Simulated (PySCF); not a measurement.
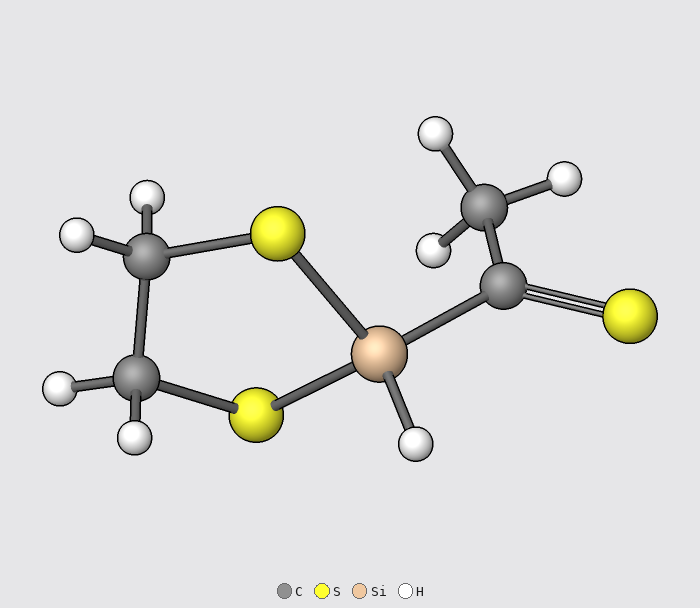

(Drawn from a calculation with PySCF.)

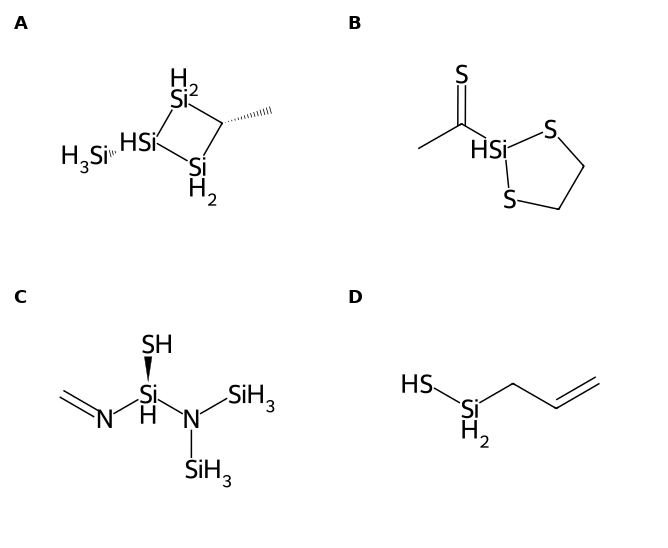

**The first picture shows one of the molecules drawn in the second. Which?**

B, `CC(=S)[SiH]1SCCS1`.

Time and hardware: 4 timed runs behind this (inputs of 13 to 18 atoms) took 37 s to 2.3 min of wall time each, on one thread of Intel Xeon at 2.5 GHz or Intel Xeon at 2.7 GHz. The hosts were shared with other jobs.
